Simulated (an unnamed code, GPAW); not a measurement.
## OH/Ag(100) in an electric field

Wanted: the out-of-plane polarisability of OH/Ag(100).

Calculated with GPAW 26.7.0 and the unnamed code; unnamed-code plane waves; slab in vacuum with a dipole correction, relaxation; PAW set soft_1, in the first sound run; inputs show where later runs differ.

## Step 1: Starting point

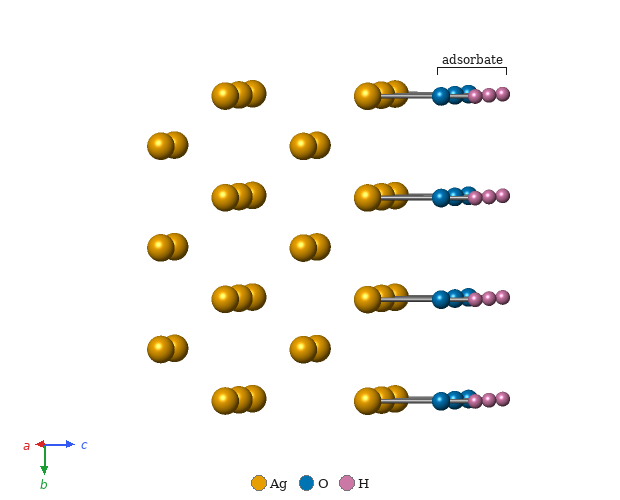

Start, viewed from the side, with the c axis across the page; silver orange, oxygen blue, hydrogen pink. 2×3×1 cells are drawn. Some periodic images of atoms are drawn too.

The cell holds 6 atoms: 4 Ag, 1 O and 1 H. Cell: a = 2.892 Å, b = 2.892 Å, c = 23.225 Å, α = 90.0°, β = 90.0°, γ = 90.0°. Vacuum lies along c.

Coordinates:

```cif
data_structure
_symmetry_space_group_name_H-M 'P 1'
_symmetry_Int_Tables_number 1
_cell_length_a 2.8921
_cell_length_b 2.8921
_cell_length_c 23.2250
_cell_angle_alpha 90.000
_cell_angle_beta 90.000
_cell_angle_gamma 90.000
_cell_volume 194.26
loop_
_atom_site_label
_atom_site_type_symbol
_atom_site_fract_x
_atom_site_fract_y
_atom_site_fract_z
_atom_site_occupancy
Ag1 Ag 0.50000 0.50000 0.30140 1
Ag2 Ag 0.00000 0.00000 0.38945 1
Ag3 Ag 0.50000 0.50000 0.47750 1
Ag4 Ag 0.00000 0.00000 0.56555 1
O5 O 0.00000 0.00000 0.65640 1
H6 H 0.00000 0.00000 0.69860 1
```

## Step 2: Relaxation

Forces are removed first; all later runs use this geometry. The lowest 3 atoms are held at bulk positions and keep their forces.

The input, input.yaml:

```yaml
crystal:
  lattice:
    - [2.8920667351, 0.0, 0.0]
    - [0.0, 2.8920667351, 0.0]
    - [0.0, 0.0, 23.225]
  atoms:
    - { symbol: Ag, position: [0.5, 0.5, 0.3013993541] }
    - { symbol: Ag, position: [0.0, 0.0, 0.3894510226] }
    - { symbol: Ag, position: [0.5, 0.5, 0.4775026911] }
    - { symbol: Ag, position: [0.0, 0.0, 0.5655543595] }
    - { symbol: O, position: [0.0, 0.0, 0.6564047363] }
    - { symbol: H, position: [0.0, 0.0, 0.6986006459] }
kpoints:
  mp_grid: { grid: [11, 11, 1] }
hamiltonian:
  xc: pbe
  pseudopotentials: { kind: paw, paw: { folder: soft_1 } }
scf:
  occupations: { method: fermi_dirac, width: 0.1 }
efield:
  axis: 3
  dipole_correction: true
  ramp_width: 0.05
relax:
  f_tol: 0.02
  max_steps: 60
  constraints: [{ sites: [0, 1, 2] }]
output:
  write_potential: true
  write_density: true
  volumetric_format: npy
```

Command:

```sh
> dft run input.yaml --threads 4 --pin off --max-ram 8192MiB --backend cpu --events-out ev --progress --plain --runs-dir out
```

Numbers of over 12 decimals in the logs are rounded to 6 here.

The program printed:

```text
Engine: dft, x86_64-unknown-linux-gnu
Pseudopotentials: kind: paw
Pseudopotential: Ag, paw, valence charge 19, recommended cutoff 420 eV (normal), soft_1/Ag.paw
Pseudopotential: O, paw, valence charge 6, recommended cutoff 420 eV (normal), soft_1/O.paw
Pseudopotential: H, paw, valence charge 1, recommended cutoff 420 eV (normal), soft_1/H.paw
Functional definition: PBE
  parameter kappa = 0.804
  parameter beta = 0.066725
  exchange = pbe_x(kappa = kappa, mu = beta*pi^2/3)
  correlation = pbe_c(beta = beta)
Crystal: 6 atoms, lattice volume = 194.255 Å³
Basis set: ecut = 420 eV, 3769 PW (Γ), exchange–correlation on 40×40×320 points (8 copies of the dense FFT grid, shifted against one another)
Bands: 50, of which v1, the nominal top of the filled ones, is band 42 counted from 1 (41 counted from 0)
Symmetry: 8 space group operations
Space group: P4mm (ITA 99), of the structure as read, at distance tolerance 5.8e-5 Å
k-points: 21 of 121
Non-local potential: Ag, projectors of the file, l = 0: 3, l = 1: 2, l = 2: 2, l = 3: 1
Non-local potential: O, projectors of the file, l = 0: 2, l = 1: 2, l = 2: 1
Non-local potential: H, projectors of the file, l = 0: 2, l = 1: 1
PAW form: soft (Blöchl's): semilocal exchange-correlation on the pseudo side does not see the compensation charge
PAW one-centre angular grid: Ag, 590 points (default); XC on 64 Gauss nodes
PAW one-centre angular grid: O, 110 points (default); XC on 64 Gauss nodes
PAW one-centre angular grid: H, 110 points (default); XC on 64 Gauss nodes
Initial density: superposition of atomic densities (neutral atoms: chi_scale 0, normalization atom)
Initial wavefunctions: pseudopotential atomic-orbital guess
Functional: x = pbe(κ = 0.804, μ = 0.219515), c = pbe(β = 0.066725)
SCF iter   1: F=—  HF=-30947.712990 eV  |F-HF|=—  |Δ(HF+E_count)|=         —  Δρ=7.92e-2  dr2=2.70e1  ethr=3.10e-3  p=-0.000 e·Å  D=-7.36e-7 V/Å  ΔV_dip=0.00 eV  dr2_dipole=6.79e0  V_vac-E_F(+/−)=5.29/5.29 eV  ⟨swp⟩=7.3  Hψ=4282  notcnv=0  defer=10
efield: sawtooth ramp at fractional position 0.9750 (placed from the atoms, in the widest stretch of the axis that holds none; the zero of the levels goes with the place), width 0.0500; the density the first Hamiltonian is built on has a dipole p = -0.000 e·Å; the dipole correction subtracts the counter field D = -7.36e-7 V/Å, which shifts the + side's vacuum level by +0.00 eV against the − side's; the planar-averaged density in the ramp window peaks in size at 1.3e-6 e/Å³
preconditioner: auto → LDOS  [metal: Δε(μ)=0.109 eV  Ē_g=9.566 eV  σ=0.100 eV  W_gap=0.26  n_scr=44 (ndim 8)  ℏωp=19.0 eV  f_vac=0.514  D(μ)=1.25/eV (n_scr^D=6)  β→1.0]
SCF iter   2: F=—  HF=-30992.963326 eV  |F-HF|=—  |Δ(HF+E_count)|=    4.53e1  Δρ=2.71e-1  dr2=9.58e2  ethr=3.10e-3  p=-0.354 e·Å  D=-3.30e-1 V/Å  ΔV_dip=7.66 eV  dr2_dipole=5.42e2  V_vac-E_F(+/−)=7.07/-0.59 eV  ⟨swp⟩=6.8  Hψ=3103  notcnv=0  defer=44  recentre
SCF iter   3: F=—  HF=-30945.134979 eV  |F-HF|=—  |Δ(HF+E_count)|=    4.78e1  Δρ=4.76e-2  dr2=1.74e1  ethr=3.10e-3  p=0.026 e·Å  D=2.38e-2 V/Å  ΔV_dip=-0.55 eV  dr2_dipole=6.42e0  V_vac-E_F(+/−)=4.77/5.34 eV  ⟨swp⟩=4.0  Hψ=3097  notcnv=0  defer=23
SCF iter   4: F=—  HF=-30943.077427 eV  |F-HF|=—  |Δ(HF+E_count)|=    2.06e0  Δρ=1.18e-2  dr2=3.80e0  ethr=3.10e-3  p=0.105 e·Å  D=9.81e-2 V/Å  ΔV_dip=-2.28 eV  dr2_dipole=2.55e0  V_vac-E_F(+/−)=3.74/6.02 eV  ⟨swp⟩=2.7  Hψ=1912  notcnv=0  defer=45
SCF iter   5: F=—  HF=-30942.917358 eV  |F-HF|=—  |Δ(HF+E_count)|=   1.60e-1  Δρ=1.17e-2  dr2=1.93e-1  ethr=3.10e-3  p=0.065 e·Å  D=6.09e-2 V/Å  ΔV_dip=-1.41 eV  dr2_dipole=8.76e-3  V_vac-E_F(+/−)=4.00/5.42 eV  ⟨swp⟩=1.9  Hψ=1275  notcnv=0  defer=47
SCF iter   6: F=—  HF=-30942.996982 eV  |F-HF|=—  |Δ(HF+E_count)|=   7.96e-2  Δρ=2.10e-2  dr2=4.01e0  ethr=2.33e-4  p=0.006 e·Å  D=5.63e-3 V/Å  ΔV_dip=-0.13 eV  dr2_dipole=1.63e0  V_vac-E_F(+/−)=4.21/4.34 eV  ⟨swp⟩=2.7  Hψ=1891  notcnv=0  defer=40
SCF iter   7: F=—  HF=-30942.883381 eV  |F-HF|=—  |Δ(HF+E_count)|=   1.14e-1  Δρ=5.09e-3  dr2=1.50e-1  ethr=2.33e-4  p=0.013 e·Å  D=1.20e-2 V/Å  ΔV_dip=-0.28 eV  dr2_dipole=4.50e-2  V_vac-E_F(+/−)=4.16/4.43 eV  ⟨swp⟩=2.4  Hψ=1866  notcnv=0  defer=43
SCF iter   8: F=—  HF=-30942.878924 eV  |F-HF|=—  |Δ(HF+E_count)|=   4.46e-3  Δρ=4.79e-4  dr2=3.56e-4  ethr=1.81e-4  p=0.006 e·Å  D=5.99e-3 V/Å  ΔV_dip=-0.14 eV  dr2_dipole=1.84e-6  V_vac-E_F(+/−)=4.17/4.31 eV  ⟨swp⟩=1.5  Hψ=1215  notcnv=0  defer=42
SCF iter   9: F=—  HF=-30942.878784 eV  |F-HF|=—  |Δ(HF+E_count)|=   1.39e-4  Δρ=2.91e-4  dr2=7.40e-4  ethr=4.29e-7  p=0.005 e·Å  D=4.44e-3 V/Å  ΔV_dip=-0.10 eV  dr2_dipole=3.02e-4  V_vac-E_F(+/−)=4.18/4.28 eV  ⟨swp⟩=2.2  Hψ=1603  notcnv=0  defer=42
SCF iter  10: F=-30942.878783 eV  HF=-30942.878783 eV  |F-HF|=5.45e-7  |Δ(HF+E_count)|=   1.52e-6  Δρ=3.81e-5  dr2=2.94e-6  ethr=1.20e-8  p=0.004 e·Å  D=4.19e-3 V/Å  ΔV_dip=-0.10 eV  dr2_dipole=4.08e-8  V_vac-E_F(+/−)=4.18/4.28 eV  ⟨swp⟩=10.9  Hψ=8728  notcnv=0
SCF 1 converged in 10 iterations: F = -30942.878783 eV  dr2 = 2.94e-6
  greatest PAW one-centre occupation: 1.001 electrons in one spin orbital (limit 2), on the Ag atom at site 2 (counted from 0), in its partial waves of l = 0
relax step   1: F+E_penalty+E_count = -30942.87878329 eV  Δ(F+E_penalty+E_count) = +0.000e0 eV  max|allowed force component| = 5.938e-1 eV/Å  Δτ_max = 0.0000 Å  (10 SCF iters, dr2 threshold 1.00e-5 eV, accepted)
Initial density: handed on by an earlier stage of this run
Initial wavefunctions: those handed on with the density
iter 1 solved again at ethr=8.30e-5 eV; its pass at ethr=3.10e-3 eV (dr2=6.89e-2 eV) is discarded
SCF iter   1: F=—  HF=-30942.890005 eV  |F-HF|=—  |Δ(HF+E_count)|=         —  Δρ=4.26e-3  dr2=6.55e-2  ethr=8.30e-5  p=0.004 e·Å  D=4.18e-3 V/Å  ΔV_dip=-0.10 eV  dr2_dipole=2.61e-2  V_vac-E_F(+/−)=4.22/4.32 eV  ⟨swp⟩=1.1  Hψ=2992  notcnv=0  defer=43
efield: sawtooth ramp at fractional position 0.9750 (handed on by an earlier solve), width 0.0500; the density the first Hamiltonian is built on has a dipole p = 0.004 e·Å; the dipole correction subtracts the counter field D = 4.18e-3 V/Å, which shifts the + side's vacuum level by -0.10 eV against the − side's; the planar-averaged density in the ramp window peaks in size at 2.9e-6 e/Å³
preconditioner: auto → LDOS  [metal: Δε(μ)=0.038 eV  Ē_g=9.404 eV  σ=0.100 eV  W_gap=0.09  n_scr=44 (ndim 8)  ℏωp=19.0 eV  f_vac=0.525  D(μ)=3.27/eV (n_scr^D=12)  β→1.0]
[...]
preconditioner: auto → LDOS  [metal: Δε(μ)=0.038 eV  Ē_g=9.437 eV  σ=0.100 eV  W_gap=0.09  n_scr=44 (ndim 8)  ℏωp=19.0 eV  f_vac=0.527  D(μ)=3.32/eV (n_scr^D=12)  β→1.0]
SCF iter   2: F=—  HF=-30942.887857 eV  |F-HF|=—  |Δ(HF+E_count)|=   3.10e-3  Δρ=1.11e-3  dr2=3.59e-3  ethr=2.29e-5  p=0.006 e·Å  D=5.22e-3 V/Å  ΔV_dip=-0.12 eV  dr2_dipole=4.72e-4  V_vac-E_F(+/−)=4.15/4.27 eV  ⟨swp⟩=2.0  Hψ=1852  notcnv=0  defer=43
SCF iter   3: F=—  HF=-30942.888354 eV  |F-HF|=—  |Δ(HF+E_count)|=   4.97e-4  Δρ=4.26e-4  dr2=6.44e-4  ethr=4.33e-6  p=0.004 e·Å  D=3.63e-3 V/Å  ΔV_dip=-0.08 eV  dr2_dipole=7.28e-5  V_vac-E_F(+/−)=4.19/4.28 eV  ⟨swp⟩=2.0  Hψ=1672  notcnv=0  defer=43
SCF iter   4: F=—  HF=-30942.888270 eV  |F-HF|=—  |Δ(HF+E_count)|=   8.41e-5  Δρ=2.01e-4  dr2=1.24e-4  ethr=7.76e-7  p=0.004 e·Å  D=3.65e-3 V/Å  ΔV_dip=-0.08 eV  dr2_dipole=1.94e-5  V_vac-E_F(+/−)=4.19/4.28 eV  ⟨swp⟩=2.0  Hψ=1546  notcnv=0  defer=43
SCF iter   5: F=—  HF=-30942.888278 eV  |F-HF|=—  |Δ(HF+E_count)|=   7.91e-6  Δρ=1.04e-4  dr2=3.34e-5  ethr=1.49e-7  p=0.004 e·Å  D=3.81e-3 V/Å  ΔV_dip=-0.09 eV  dr2_dipole=3.96e-6  V_vac-E_F(+/−)=4.19/4.28 eV  ⟨swp⟩=2.0  Hψ=1537  notcnv=0  defer=43
SCF iter   6: F=—  HF=-30942.888280 eV  |F-HF|=—  |Δ(HF+E_count)|=   1.34e-6  Δρ=4.31e-5  dr2=5.17e-6  ethr=4.02e-8  p=0.004 e·Å  D=3.87e-3 V/Å  ΔV_dip=-0.09 eV  dr2_dipole=8.64e-7  V_vac-E_F(+/−)=4.19/4.28 eV  ⟨swp⟩=2.0  Hψ=1508  notcnv=0  defer=43
SCF iter   7: F=-30942.888280 eV  HF=-30942.888280 eV  |F-HF|=2.13e-7  |Δ(HF+E_count)|=   6.47e-7  Δρ=8.58e-6  dr2=3.27e-7  ethr=2.33e-9  p=0.004 e·Å  D=3.89e-3 V/Å  ΔV_dip=-0.09 eV  dr2_dipole=6.47e-8  V_vac-E_F(+/−)=4.19/4.28 eV  ⟨swp⟩=10.4  Hψ=7743  notcnv=0
SCF 3 converged in 7 iterations: F = -30942.888280 eV  dr2 = 3.27e-7
relax step   3: F+E_penalty+E_count = -30942.88828040 eV  Δ(F+E_penalty+E_count) = -2.246e-3 eV  max|allowed force component| = 2.513e-2 eV/Å  Δτ_max = 0.0407 Å  (7 SCF iters, dr2 threshold 1.94e-6 eV, accepted)
SCF iter   1: F=—  HF=-30942.888421 eV  |F-HF|=—  |Δ(HF+E_count)|=         —  Δρ=2.97e-4  dr2=1.18e-4  ethr=1.37e-6  p=0.004 e·Å  D=3.89e-3 V/Å  ΔV_dip=-0.09 eV  dr2_dipole=2.37e-5  V_vac-E_F(+/−)=4.18/4.28 eV  ⟨swp⟩=2.2  Hψ=2006  notcnv=0  defer=43
efield: sawtooth ramp at fractional position 0.9750 (handed on by an earlier solve), width 0.0500; the density the first Hamiltonian is built on has a dipole p = 0.004 e·Å; the dipole correction subtracts the counter field D = 3.89e-3 V/Å, which shifts the + side's vacuum level by -0.09 eV against the − side's; the planar-averaged density in the ramp window peaks in size at 1.2e-6 e/Å³
preconditioner: auto → LDOS  [metal: Δε(μ)=0.038 eV  Ē_g=9.431 eV  σ=0.100 eV  W_gap=0.10  n_scr=44 (ndim 8)  ℏωp=19.0 eV  f_vac=0.527  D(μ)=3.35/eV (n_scr^D=12)  β→1.0]
SCF iter   2: F=—  HF=-30942.888384 eV  |F-HF|=—  |Δ(HF+E_count)|=   3.67e-5  Δρ=1.02e-4  dr2=2.49e-5  ethr=1.43e-7  p=0.004 e·Å  D=4.09e-3 V/Å  ΔV_dip=-0.09 eV  dr2_dipole=3.43e-6  V_vac-E_F(+/−)=4.18/4.28 eV  ⟨swp⟩=2.0  Hψ=1800  notcnv=0  defer=43
SCF iter   3: F=—  HF=-30942.888293 eV  |F-HF|=—  |Δ(HF+E_count)|=   9.13e-5  Δρ=4.11e-5  dr2=4.16e-6  ethr=3.00e-8  p=0.004 e·Å  D=3.94e-3 V/Å  ΔV_dip=-0.09 eV  dr2_dipole=5.88e-8  V_vac-E_F(+/−)=4.18/4.28 eV  ⟨swp⟩=2.0  Hψ=1622  notcnv=0  defer=43
SCF iter   4: F=—  HF=-30942.888294 eV  |F-HF|=—  |Δ(HF+E_count)|=   1.04e-6  Δρ=1.44e-5  dr2=4.67e-7  ethr=5.02e-9  p=0.004 e·Å  D=3.94e-3 V/Å  ΔV_dip=-0.09 eV  dr2_dipole=1.44e-8  V_vac-E_F(+/−)=4.18/4.28 eV  ⟨swp⟩=2.0  Hψ=1614  notcnv=0  defer=43
SCF iter   5: F=—  HF=-30942.888294 eV  |F-HF|=—  |Δ(HF+E_count)|=   3.65e-7  Δρ=7.58e-6  dr2=1.02e-7  ethr=1.20e-10  p=0.004 e·Å  D=3.96e-3 V/Å  ΔV_dip=-0.09 eV  dr2_dipole=7.59e-10  V_vac-E_F(+/−)=4.18/4.28 eV  ⟨swp⟩=10.0  Hψ=7287  notcnv=0
SCF iter   6: F=-30942.888294 eV  HF=-30942.888294 eV  |F-HF|=5.10e-8  |Δ(HF+E_count)|=   3.53e-7  Δρ=4.67e-6  dr2=4.74e-8  ethr=1.20e-10  p=0.004 e·Å  D=3.97e-3 V/Å  ΔV_dip=-0.09 eV  dr2_dipole=4.30e-9  V_vac-E_F(+/−)=4.18/4.28 eV  ⟨swp⟩=9.6  Hψ=7084  notcnv=0
SCF 4 converged in 6 iterations: F = -30942.888294 eV  dr2 = 4.74e-8
relax step   4: F+E_penalty+E_count = -30942.88829443 eV  Δ(F+E_penalty+E_count) = -1.403e-5 eV  max|allowed force component| = 1.462e-3 eV/Å  Δτ_max = 0.0031 Å  (6 SCF iters, accepted)
NSCF: frozen V_eff on 21 k-points
the band table was solved once a step of the walk had ended and its energy, with any forces and stress, was formed, with the checks that follow a solve (5601 applications of the Hamiltonian). They found nothing against the state; the energy, forces and stress were not computed again (output.eigenvalues in the input reference)
WARN: The output density's exchange-correlation potential varies sharply where the density is thin. Do not read a vacuum level from v_tot or v_xc, or from such a field of the output density. On a cell that repeats whose density bears no net charge and no dipole along the vacuum's axis use v_es (v_loc + v_h of the components); under efield.dipole_correction with no amplitude use v_es + v_field, which holds any externa [...]
SCF converged after 6 iterations
Free energy (F): -30942.888294 eV
Harris-Foulkes:  -30942.888294 eV  (|F-HF|=5.10e-8)
Internal energy: -30942.784547 eV  (E = F + TS)
E sigma→0 (E₀):  -30942.836421 eV
Entropy (-TS):   -0.103747 eV (-17.291 meV/atom)
Fermi energy:    3.575043 eV
Dipole field:    D = 0.003877 V/Å  (p = 0.004162 e·Å, saw-weighted, corrected)
Work function:   Φ+ = 4.1853 eV   Φ− = 4.2752 eV
Levels:          The Fermi level and band energies are counted from a zero that moves with the ramp; work functions are not
--- Per-component energies (eV) ---
  E_band       = -1988.353754
  E_kinetic    = 2049.596074
  E_local      = -114501.103255  (includes V_loc(G=0)·N_el)
  E_nonlocal   = 181.610342
  E_hartree    = 56615.061249
  E_xc         = -713.233617
  E_vxc        = -903.267778  (∫ρ·V_xc dr)
  E_paw        = -15985.651578  (= ΣΔE_a)
  E_vpaw       = -2045.683841  (= ΣTr[D̂ρ^β])
  E_aug_tail   = 0.001275  (compensation charges beyond the density's cutoff)
  E_efield     = 0.000008  (sawtooth field / dipole correction)
  E_vefield    = 0.351159  (∫n·V_field dr)
  E_ewald      = 41410.934954
  E_smearing   = -0.103747  (= −TS)
  E_closure    = -0.000000  (closes the sum)
  Σ components = -30942.888294   (vs F -30942.888294, Δ=0.00e0)
--- Forces (eV/Å), atoms counted from 1 ---
  atom   1  Ag    -0.00000000     0.00000000    -0.09207907
  atom   2  Ag    -0.00000000    -0.00000000    -0.15668767
  atom   3  Ag     0.00000000    -0.00000000     0.24871963
  atom   4  Ag    -0.00000000     0.00000000    -0.00068563
  atom   5  O      0.00000000    -0.00000000     0.00146244
  atom   6  H     -0.00000000    -0.00000000    -0.00083249
  max |Σ_I F_I| component: 1.03e-4 eV/Å
--- Band table (eV; the first three rows and the last of 21) ---
  k-point 0: bands = [... 38 lower, 0.7937, 0.8846, 1.8030, 3.5381, 3.5381, 4.2518, 6.5180, 7.7476, ... 4 higher]
  k-point 1: bands = [... 38 lower, 0.7590, 0.8738, 2.0890, 3.3685, 3.5524, 4.5381, 6.7025, 7.8936, ... 4 higher]
  k-point 2: bands = [... 38 lower, 0.7999, 0.8464, 2.5568, 3.0650, 3.5907, 5.2419, 7.2081, 8.3143, ... 4 higher]
  k-point 20: bands = [... 38 lower, 2.1432, 2.1772, 5.5890, 6.3895, 7.5477, 8.4939, 9.6470, 10.4794, ... 4 higher]
--- Relaxed structure (4 steps of the walk, 4 accepted, 0 SCFs on fresh bases) ---
  F+E_penalty+E_count = -30942.88829443 eV   max|allowed force component| = 1.462e-3 eV/Å
  atoms:
    - { symbol: Ag, position: [0.500000, 0.500000, 0.3013993541] }
    - { symbol: Ag, position: [0.0, 0.0, 0.3894510226] }
    - { symbol: Ag, position: [0.500000, 0.500000, 0.4775026911] }
    - { symbol: Ag, position: [1.8549876576002695e-18, 0, 0.566743] }
    - { symbol: O, position: [-6.453404325936668e-19, 0.0, 0.655991] }
    - { symbol: H, position: [-1.522629778484916e-18, 0.0, 0.697625] }
```

The job ended after 13 s (4 threads of Intel Xeon Platinum 8488C (Sapphire Rapids), shared host; peak memory 0.6 GiB).

This run has no spin polarisation although its electron count is odd.

The steps of the relaxation:

| step | energy less that of the first step (eV) | largest force component (eV/Å) |
| --- | --- | --- |
| 1 | 0.0000 | 0.5938 |
| 2 | -0.0073 | 0.1760 |
| 3 | -0.0095 | 0.0251 |
| 4 | -0.0095 | 0.0015 |

The run keeps the 8 symmetry operations that it works with, so distortions that break them were not tested.

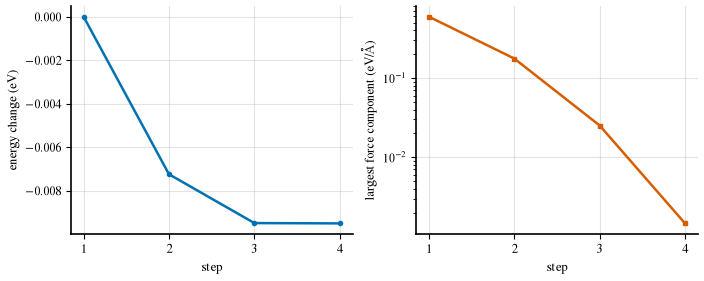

Energy and largest force along the relaxation.

The atoms that moved most (Å):

| atom | dx | dy | dz | length |
| --- | --- | --- | --- | --- |
| Ag4 | 0.000 | 0.000 | 0.028 | 0.028 |
| H6 | 0.000 | 0.000 | -0.023 | 0.023 |
| O5 | 0.000 | 0.000 | -0.010 | 0.010 |

The relaxed structure:

```
Ag O H
1.0
     2.89207    0.00000    0.00000
     0.00000    2.89207    0.00000
     0.00000    0.00000   23.22500
Ag O H
4 1 1
Direct
  0.50000 0.50000 0.30140
  0.00000 0.00000 0.38945
  0.50000 0.50000 0.47750
  0.00000 0.00000 0.56674
  0.00000 0.00000 0.65599
  0.00000 0.00000 0.69762
```

Numbers from this step:

- free energy: -30942.8883 eV
- smearing term TS: 0.1037 eV
- symmetry operations: 8
- upper work function: 4.185 eV
- lower work function: 4.275 eV
- dipole along the normal: 0.004162 e·Å
- dipole field: 0.003877 V/Å
- vacuum level above: 7.760 eV
- vacuum level below: 7.850 eV

The electrostatic potential energy of an electron (with the applied field's), less the Fermi level, planar mean oscillates, so the rows of the table below give means over windows of 1 Å about each position, cut where the curve ends. Its maxima inside the range that stand out by 2 % of the span (Å: eV): 8.0: -1.01, 10.0: -1.12, 12.2: -0.589, 14.5: 4.70, 16.0: 3.33. Its minima: 7.0: -8.14, 9.0: -8.38, 11.0: -8.19, 13.1: -7.93, 15.2: -0.411, 16.3: 2.28.

Table of electrostatic potential energy of an electron (with the applied field's), less the Fermi level, planar mean by z; means over each step:

| z (Å) | electrostatic potential energy of an electron (with the applied field's), less the Fermi level, planar mean (eV) |
| --- | --- |
| 0 | 4.25 |
| 1 | 4.28 |
| 2 | 4.28 |
| 3 | 4.27 |
| 4 | 4.25 |
| 5 | 3.98 |
| 6 | -0.0293 |
| 7 | -7.66 |
| 8 | -3.35 |
| 9 | -7.90 |
| 10 | -3.45 |
| 11 | -7.67 |
| 12 | -3.00 |
| 13 | -7.23 |
| 14 | -0.746 |
| 15 | 1.45 |
| 16 | 2.45 |
| 17 | 3.87 |
| 18 | 4.17 |
| 19 | 4.18 |
| 20 | 4.18 |
| 21 | 4.18 |
| 22 | 4.18 |
| 23 | 4.20 |

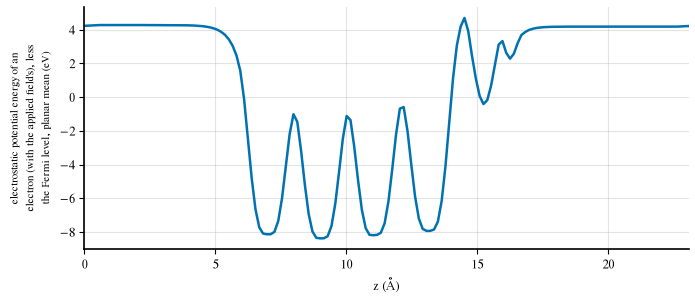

Electrostatic potential energy of an electron (with the applied field's), less the Fermi level, planar mean against z.

The valence density, planar mean oscillates, so the rows of the table below give means over windows of 2.03 Å about each position, cut where the curve ends. Its maxima inside the range that stand out by 2 % of the span (Å: e/Å³): 7.0: 2.30, 9.0: 2.30, 11.0: 2.29, 13.2: 2.29, 15.2: 0.835. Its minima: 8.0: 0.267, 10.0: 0.269, 12.2: 0.263, 14.2: 0.134.

The valence density, planar mean by z; means over each step:

| z (Å) | valence density, planar mean (e/Å³) |
| --- | --- |
| 3.04 | 1.5e-4 |
| 5.08 | 0.0302 |
| 7.11 | 1.10 |
| 9.14 | 1.12 |
| 11.17 | 1.11 |
| 13.20 | 1.09 |
| 15.23 | 0.416 |
| 17.26 | 0.0222 |
| 19.29 | 3.2e-5 |

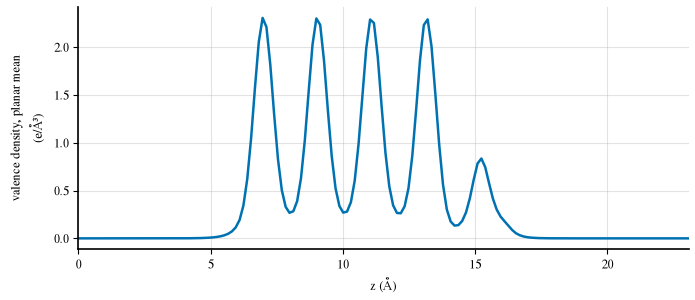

Valence density, planar mean, plotted against z.

The relaxation lowered the energy of the cell by 0.00951 eV.

(Part 1 of 3 ends here.)

[Logs are printed without paths, hosts, clocks, repeated set-up lines and the standing remarks that a program may print on its own settings, such as how far it seeks lower states.]

[Hosts, paths, dates, database ids (printed as entryN), source tags and the programs' standing remarks are cut or masked in the printed files.]
